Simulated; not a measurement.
Run report: C$_{3}$H$_{9}$B (charge +1), geometry relaxation

System: C$_{3}$H$_{9}$B, charge +1, multiplicity 2.
Method: HF/STO-3G, UHF.

The geometry was optimised with HF/STO-3G. Figures and captions count atoms from 1; the log counts them from 0 in places.

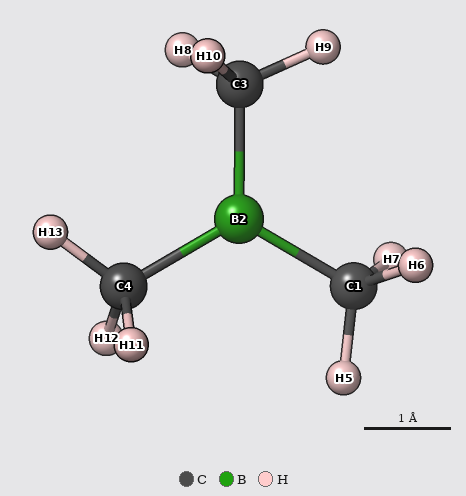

*The structure as given in the input (ball-and-stick view, seen at an oblique angle; atoms are numbered from 1 in the order of the input).*

Bond lengths as drawn: B–C 1.58 Å and C–H 1.08 to 1.09 Å.

**Input file**
```yaml
crystal:
  periodic: [false, false, false]
  atoms:
    - symbol: C
      position_ang: [-0.937492, 1.189762, -0.455003]
    - symbol: B
      position_ang: [-0.000094, -0.000039, 0.000094]
    - symbol: C
      position_ang: [1.060139, 0.224677, 1.151984]
    - symbol: C
      position_ang: [-0.122731, -1.414467, -0.696897]
    - symbol: H
      position_ang: [-1.624305, 0.927093, -1.250212]
    - symbol: H
      position_ang: [-0.335039, 2.028665, -0.790936]
    - symbol: H
      position_ang: [-1.518402, 1.547860, 0.389905]
    - symbol: H
      position_ang: [0.879866, -0.473893, 1.963773]
    - symbol: H
      position_ang: [1.056388, 1.227299, 1.561635]
    - symbol: H
      position_ang: [2.059180, 0.013836, 0.781720]
    - symbol: H
      position_ang: [0.047270, -1.317564, -1.765181]
    - symbol: H
      position_ang: [-1.131928, -1.798522, -0.580258]
    - symbol: H
      position_ang: [0.567138, -2.154707, -0.310645]
basis:
  gaussian:
    orbitals: STO-3G
total_charge: 1
magnetization:
  spin_polarized: true
  initial_magnetization: 1
hamiltonian:
  xc: hf
relax: {}
```

Launched with:
```bash
dft run run.yaml --threads 1 --pin off --max-ram 3480MiB --events-out events.jsonl --progress --plain --runs-dir runs
```

**What the program printed**
```
The last accepted step is kept in runs//last_step.txt (removed where the run ends without a failure and the disk answers)
Functional definition: HF
  name "HF"
  exchange = exact_x
  correlation = 0
432 factors; integrals over basis functions are off by at most 1.4e-5 eV
mean field evaluation 1: about -3849.4042 eV, gradient 1.1e1 eV
mean field evaluation 2: about -3849.5021 eV, gradient 1.1e1 eV
mean field evaluation 4: about -3850.6014 eV, gradient 1.2e0 eV
mean field evaluation 8: about -3850.6246 eV, gradient 3.2e-2 eV
mean field evaluation 16: about -3850.6233 eV, gradient 2.9e-2 eV
mean field evaluation 32: about -3850.6294 eV, gradient 4.7e-8 eV
mean field evaluation 64: about -3850.6260 eV, gradient 2.1e-2 eV
mean field evaluation 96: about -3850.6179 eV, gradient 5.4e-1 eV
mean field evaluation 128: about -3850.6289 eV, gradient 1.3e-2 eV
mean field evaluation 160: about -3848.1056 eV, gradient 1.7e1 eV
mean field evaluation 192: about -3850.6244 eV, gradient 7.2e-2 eV
mean field evaluation 224: about -3850.6261 eV, gradient 2.1e-2 eV
mean field -3850.62950394 eV, -141.5080242193 hartree, gradient 3.2e-7 eV, S^2 0.758852; 3 other end points of the search recorded, 0 dependent functions left out
the calculation of the forces begins
reference -3850.62950394 eV, -141.5080242193 hartree; 16, 15 occupied and 13, 14 virtual orbitals, 432 factors
relax step   1: F+E_penalty+E_count = -3850.62950394 eV  Δ(F+E_penalty+E_count) = +0.000e0 eV  max|allowed force component| = 5.478e0 eV/Å  Δτ_max = 0.0000 Å  (452 SCF iters, accepted)
these checks for a lower state are left out or cut short: starts, cluster_reference, orbital_swaps, neighbouring_geometries, increment
432 factors; integrals over basis functions are off by at most 1.8e-5 eV
mean field -3851.53401454 eV, -141.5412643709 hartree, gradient 1.9e-5 eV, S^2 0.760052; 1 other end points of the search recorded, 0 dependent functions left out
the calculation of the forces begins
reference -3851.53401454 eV, -141.5412643709 hartree; 16, 15 occupied and 13, 14 virtual orbitals, 432 factors
relax step   2: F+E_penalty+E_count = -3851.53401454 eV  Δ(F+E_penalty+E_count) = -9.045e-1 eV  max|allowed force component| = 2.057e0 eV/Å  Δτ_max = 0.1931 Å  (44 SCF iters, accepted)
these checks for a lower state are left out or cut short: starts, cluster_reference, orbital_swaps, neighbouring_geometries, increment
432 factors; integrals over basis functions are off by at most 1.7e-5 eV
mean field -3851.82425605 eV, -141.5519305496 hartree, gradient 2.3e-5 eV, S^2 0.759152; 0 other end points of the search recorded, 0 dependent functions left out
the calculation of the forces begins
reference -3851.82425605 eV, -141.5519305496 hartree; 16, 15 occupied and 13, 14 virtual orbitals, 432 factors
relax step   3: F+E_penalty+E_count = -3851.82425605 eV  Δ(F+E_penalty+E_count) = -2.902e-1 eV  max|allowed force component| = 8.330e-1 eV/Å  Δτ_max = 0.0882 Å  (36 SCF iters, accepted)
these checks for a lower state are left out or cut short: starts, cluster_reference, orbital_swaps, neighbouring_geometries, increment
432 factors; integrals over basis functions are off by at most 1.6e-5 eV
mean field -3851.87970469 eV, -141.5539682495 hartree, gradient 1.8e-5 eV, S^2 0.758551; 0 other end points of the search recorded, 0 dependent functions left out
the calculation of the forces begins
reference -3851.87970469 eV, -141.5539682495 hartree; 16, 15 occupied and 13, 14 virtual orbitals, 432 factors
relax step   4: F+E_penalty+E_count = -3851.87970469 eV  Δ(F+E_penalty+E_count) = -5.545e-2 eV  max|allowed force component| = 2.786e-1 eV/Å  Δτ_max = 0.0577 Å  (37 SCF iters, accepted)
these checks for a lower state are left out or cut short: starts, cluster_reference, orbital_swaps, neighbouring_geometries, increment
432 factors; integrals over basis functions are off by at most 1.6e-5 eV
mean field evaluation 256: about -3851.8904 eV, gradient 1.7e-4 eV
mean field -3851.89040503 eV, -141.5543614799 hartree, gradient 2.3e-5 eV, S^2 0.758135; 0 other end points of the search recorded, 0 dependent functions left out
the calculation of the forces begins
reference -3851.89040503 eV, -141.5543614799 hartree; 16, 15 occupied and 13, 14 virtual orbitals, 432 factors
relax step   5: F+E_penalty+E_count = -3851.89040503 eV  Δ(F+E_penalty+E_count) = -1.070e-2 eV  max|allowed force component| = 1.214e-1 eV/Å  Δτ_max = 0.0398 Å  (27 SCF iters, accepted)
these checks for a lower state are left out or cut short: starts, cluster_reference, orbital_swaps, neighbouring_geometries, increment
432 factors; integrals over basis functions are off by at most 1.7e-5 eV
mean field -3851.89278289 eV, -141.5544488645 hartree, gradient 1.8e-5 eV, S^2 0.758177; 0 other end points of the search recorded, 0 dependent functions left out
the calculation of the forces begins
reference -3851.89278289 eV, -141.5544488645 hartree; 16, 15 occupied and 13, 14 virtual orbitals, 432 factors
relax step   6: F+E_penalty+E_count = -3851.89278289 eV  Δ(F+E_penalty+E_count) = -2.378e-3 eV  max|allowed force component| = 4.641e-2 eV/Å  Δτ_max = 0.0272 Å  (28 SCF iters, accepted)
these checks for a lower state are left out or cut short: starts, cluster_reference, orbital_swaps, neighbouring_geometries, increment
432 factors; integrals over basis functions are off by at most 1.7e-5 eV
mean field -3851.89296972 eV, -141.5544557304 hartree, gradient 2.1e-5 eV, S^2 0.758183; 0 other end points of the search recorded, 0 dependent functions left out
the calculation of the forces begins
reference -3851.89296972 eV, -141.5544557304 hartree; 16, 15 occupied and 13, 14 virtual orbitals, 432 factors
relax step   7: F+E_penalty+E_count = -3851.89296972 eV  Δ(F+E_penalty+E_count) = -1.868e-4 eV  max|allowed force component| = 9.297e-3 eV/Å  Δτ_max = 0.0031 Å  (28 SCF iters, accepted)
432 factors; integrals over basis functions are off by at most 1.7e-5 eV
mean field evaluation 288: about -3851.8930 eV, gradient 1.3e-5 eV
```

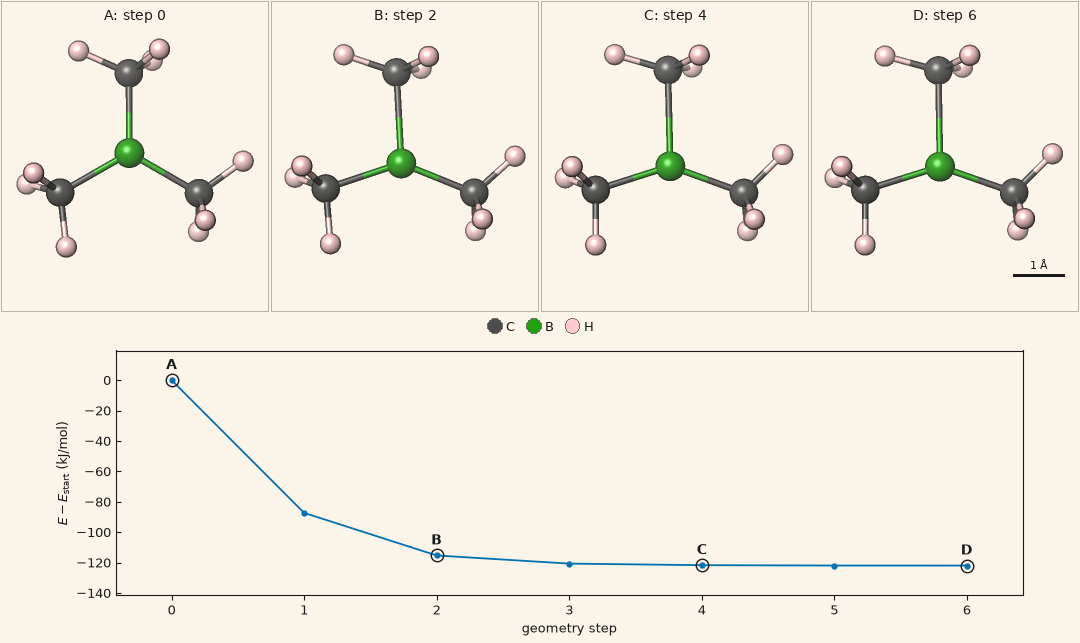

*Frames of the relaxation (ball-and-stick view, seen on its broad side) above the curves, on which the letters mark them (the first geometry is step 0 here and step 1 in the log).*

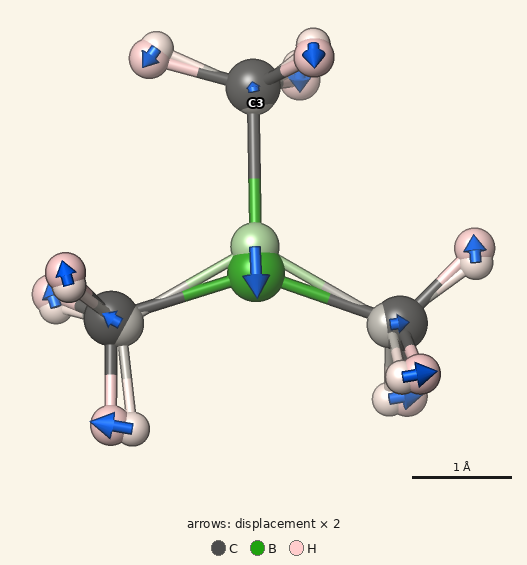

*Start (faint) and end (solid) with the displacements as blue arrows, magnified 2 times (ball-and-stick view, seen on its broad side). The two geometries are laid on each other by the best rigid fit.*

B2 moves most after the best rigid fit: 0.27 Å. By element the largest moves are B 0.27 Å, H 0.22 Å, C 0.11 Å. Among the contacts that change: B2–C3 1.582 → 1.907 Å, B2–C4 1.582 → 1.545 Å, C1–H5 1.083 → 1.091 Å. Among the angles that change: C1–B2–C4 120.0° → 143.2°, C1–B2–C3 120.0° → 107.0°, B2–C3–H8 110.0° → 99.4°. Over 6 geometry steps the energy falls by 121.9 kJ/mol. The largest force component goes from 5.5 to 0.0093 eV/Å. (Atoms are counted from 1 in the order of the input.)

```
mean field -3851.89296972 eV, -141.5544557304 hartree, gradient 2.0e-5 eV, S^2 0.758183; 1 other end points of the search recorded, 0 dependent functions left out
the calculation of the forces begins
reference -3851.89296972 eV, -141.5544557304 hartree; 16, 15 occupied and 13, 14 virtual orbitals, 432 factors
Total energy: -3851.89296972 eV, -141.5544557304 hartree
Atom 0 at    -0.931585     1.286639    -0.409132 Å, force     0.004373    -0.005884     0.002072 eV/Å
Atom 1 at    -0.177451    -0.048923    -0.197571 Å, force     0.000737     0.006775     0.003782 eV/Å
Atom 2 at     1.094464     0.243307     1.193521 Å, force     0.000656     0.009297     0.004266 eV/Å
Atom 3 at    -0.081998    -1.508735    -0.694974 Å, force    -0.001384     0.001187    -0.001166 eV/Å
Atom 4 at    -1.665118     1.141910    -1.203006 Å, force    -0.005313     0.000265    -0.005216 eV/Å
Atom 5 at    -0.251562     2.084845    -0.702342 Å, force     0.000917    -0.000663    -0.000194 eV/Å
Atom 6 at    -1.451906     1.596587     0.495723 Å, force     0.000212    -0.000935     0.000509 eV/Å
Atom 7 at     0.752980    -0.508625     1.909583 Å, force     0.000602    -0.006572     0.000017 eV/Å
Atom 8 at     0.967895     1.283650     1.492735 Å, force    -0.002926     0.001717    -0.002239 eV/Å
Atom 9 at     2.012366     0.007181     0.648999 Å, force     0.002408    -0.005779    -0.001820 eV/Å
Atom 10 at     0.130907    -1.484189    -1.765439 Å, force     0.000274     0.000967    -0.002016 eV/Å
Atom 11 at    -1.062671    -1.970830    -0.566138 Å, force    -0.002186    -0.000013     0.000566 eV/Å
Atom 12 at     0.663668    -2.122816    -0.201979 Å, force     0.001631    -0.000363     0.001440 eV/Å
Dipole moment:     0.184442     0.040957     0.201151 e Å
```

**Trajectory as extended XYZ (Å, eV, eV/Å), 7 frames, from step=1 to step=7**
```
13
Properties=species:S:1:pos:R:3:forces:R:3 step=1 energy=-3850.62950
C    -0.9375    1.1898   -0.4550    0.9093   1.9472   1.7024
B    -0.0001    0.0000    0.0001   -4.5781  -2.1958  -5.4775
C     1.0601    0.2247    1.1520    3.9603   1.3454   4.5085
C    -0.1227   -1.4145   -0.6969    1.2498  -0.4047   1.0907
H    -1.6243    0.9271   -1.2502    0.0841  -1.0052  -0.3250
H    -0.3350    2.0287   -0.7909    0.0693   0.1944  -0.0721
H    -1.5184    1.5479    0.3899   -0.1344   0.1113   0.1319
H     0.8799   -0.4739    1.9638   -1.0207  -0.7560  -0.0763
H     1.0564    1.2273    1.5616   -0.6314   0.6785  -0.3500
H     2.0592    0.0138    0.7817    0.1344  -0.2785  -1.2347
H     0.0473   -1.3176   -1.7652    0.2741   0.4640  -0.1969
H    -1.1319   -1.7985   -0.5803   -0.3325   0.2140   0.4116
H     0.5671   -2.1547   -0.3106    0.0157  -0.3146  -0.1125
13
Properties=species:S:1:pos:R:3:forces:R:3 step=2 energy=-3851.53402
C    -0.9032    1.3264   -0.3650    0.3540  -1.0804  -0.0850
B    -0.1044   -0.0529   -0.1263   -1.1027  -0.5449  -1.3211
C     1.0119    0.2416    1.1104    1.7939   0.6510   2.0573
C    -0.0486   -1.5371   -0.6725   -0.4954   1.1979  -0.0125
H    -1.5847    1.0323   -1.1677   -0.2309   0.3635  -0.0833
H    -0.2644    2.1471   -0.6941    0.0716  -0.2509  -0.0340
H    -1.4681    1.6577    0.5073    0.0683  -0.2524  -0.0315
H     0.7171   -0.5111    1.8673   -0.0099   0.3339  -0.3983
H     0.9214    1.2837    1.4494    0.1320  -0.4811  -0.0665
H     1.9715    0.0072    0.6098   -0.4951   0.1333   0.0881
H     0.1497   -1.4292   -1.7417   -0.1575  -0.2865  -0.0518
H    -1.0609   -1.9221   -0.5266    0.0460  -0.2017  -0.2562
H     0.6626   -2.2436   -0.2505    0.0257   0.4182   0.1948
13
Properties=species:S:1:pos:R:3:forces:R:3 step=3 energy=-3851.82426
C    -0.9096    1.2822   -0.3892    0.1962  -0.6072  -0.0508
B    -0.1264   -0.0646   -0.1526   -0.5742   0.1767  -0.5025
C     1.0571    0.2731    1.1684    0.8330  -0.0915   0.7900
C    -0.0852   -1.5138   -0.6998    0.0162   0.2095   0.1006
H    -1.6162    1.0447   -1.1943    0.0383   0.2897   0.1564
H    -0.2435    2.0865   -0.7016   -0.0880  -0.0549  -0.0223
H    -1.4513    1.5955    0.5032   -0.0068  -0.0215  -0.1032
H     0.7318   -0.4888    1.8956   -0.0070   0.2184  -0.2231
H     0.9769    1.3077    1.5137   -0.0710  -0.1555  -0.1345
H     1.9900    0.0300    0.6339   -0.2904   0.1021   0.0614
H     0.1171   -1.4434   -1.7723   -0.0718  -0.1248   0.0756
H    -1.0861   -1.9335   -0.5645    0.1103  -0.0506  -0.1077
H     0.6453   -2.1758   -0.2406   -0.0848   0.1095  -0.0401
13
Properties=species:S:1:pos:R:3:forces:R:3 step=4 energy=-3851.87970
C    -0.9106    1.2691   -0.3954   -0.1034  -0.1063  -0.1477
B    -0.1482   -0.0662   -0.1752   -0.2786   0.2183  -0.1894
C     1.0853    0.2744    1.1970    0.1237  -0.1472   0.0635
C    -0.0924   -1.5108   -0.7059    0.1274  -0.1882   0.0508
H    -1.6396    1.0975   -1.1961    0.1381   0.0847   0.1730
H    -0.2349    2.0682   -0.6961   -0.0333   0.0184   0.0039
H    -1.4388    1.5787    0.5049   -0.0058   0.0295  -0.0231
H     0.7336   -0.4841    1.9069    0.0843   0.0855  -0.0437
H     0.9699    1.3134    1.5083    0.0022  -0.0549  -0.0205
H     1.9992    0.0365    0.6389   -0.0660   0.0235   0.1070
H     0.1115   -1.4718   -1.7787    0.0127   0.0146   0.0611
H    -1.0817   -1.9578   -0.5807    0.0520   0.0305   0.0217
H     0.6466   -2.1471   -0.2279   -0.0533  -0.0086  -0.0566
13
Properties=species:S:1:pos:R:3:forces:R:3 step=5 energy=-3851.89041
C    -0.9283    1.2783   -0.4093   -0.0519   0.0324  -0.0388
B    -0.1698   -0.0538   -0.1918   -0.0849   0.0752  -0.0546
C     1.0976    0.2546    1.2011    0.0200  -0.0565  -0.0024
C    -0.0882   -1.5078   -0.7006    0.0717  -0.1214   0.0228
H    -1.6619    1.1292   -1.2053    0.0669  -0.0214   0.0584
H    -0.2519    2.0778   -0.7057    0.0139   0.0213   0.0080
H    -1.4526    1.5895    0.4923    0.0004   0.0158   0.0216
H     0.7521   -0.4989    1.9142    0.0076  -0.0182  -0.0130
H     0.9847    1.2920    1.5135   -0.0522   0.0406  -0.0356
H     2.0129    0.0186    0.6515   -0.0041  -0.0234  -0.0010
H     0.1205   -1.4828   -1.7720    0.0267   0.0399   0.0113
H    -1.0704   -1.9681   -0.5760   -0.0021   0.0279   0.0405
H     0.6553   -2.1286   -0.2120   -0.0121  -0.0122  -0.0170
13
Properties=species:S:1:pos:R:3:forces:R:3 step=6 energy=-3851.89278
C    -0.9307    1.2850   -0.4088   -0.0203   0.0302  -0.0078
B    -0.1777   -0.0498   -0.1981    0.0126   0.0093   0.0164
C     1.0962    0.2445    1.1957   -0.0464   0.0160  -0.0399
C    -0.0830   -1.5084   -0.6958    0.0121  -0.0395  -0.0038
H    -1.6649    1.1427   -1.2026    0.0004  -0.0094  -0.0034
H    -0.2506    2.0831   -0.7019    0.0062   0.0042   0.0021
H    -1.4509    1.5949    0.4959    0.0009   0.0021   0.0074
H     0.7522   -0.5070    1.9105    0.0117  -0.0200   0.0118
H     0.9679    1.2849    1.4933    0.0017   0.0107   0.0061
H     2.0125    0.0094    0.6487    0.0194  -0.0169   0.0043
H     0.1294   -1.4855   -1.7663    0.0093   0.0122  -0.0032
H    -1.0632   -1.9717   -0.5683   -0.0066   0.0057   0.0130
H     0.6628   -2.1220   -0.2023   -0.0011  -0.0046  -0.0030
13
Properties=species:S:1:pos:R:3:forces:R:3 step=7 energy=-3851.89297
C    -0.9316    1.2866   -0.4091    0.0044  -0.0059   0.0021
B    -0.1775   -0.0489   -0.1976    0.0007   0.0068   0.0038
C     1.0945    0.2433    1.1935    0.0007   0.0093   0.0043
C    -0.0820   -1.5087   -0.6950   -0.0014   0.0012  -0.0012
H    -1.6651    1.1419   -1.2030   -0.0053   0.0003  -0.0052
H    -0.2516    2.0848   -0.7023    0.0009  -0.0007  -0.0002
H    -1.4519    1.5966    0.4957    0.0002  -0.0009   0.0005
H     0.7530   -0.5086    1.9096    0.0006  -0.0066   0.0000
H     0.9679    1.2836    1.4927   -0.0029   0.0017  -0.0022
H     2.0124    0.0072    0.6490    0.0024  -0.0058  -0.0018
H     0.1309   -1.4842   -1.7654    0.0003   0.0010  -0.0020
H    -1.0627   -1.9708   -0.5661   -0.0022   0.0000   0.0006
H     0.6637   -2.1228   -0.2020    0.0016  -0.0004   0.0014
```

**Results in brief**

| quantity | value |
| --- | --- |
| outcome | converged |
| total energy | −141.554456 hartree |
| basis functions | 29 |
| largest force | 0.010 eV/Å |
| ⟨S²⟩ | 0.758 |
| SCF solution under orbital rotations | stable |
| hardware | 1 thread of Arm Neoverse V2, 24 GiB of memory available, shared host |
| wall time | 5.4 s |
| peak memory | 0.088 GiB |
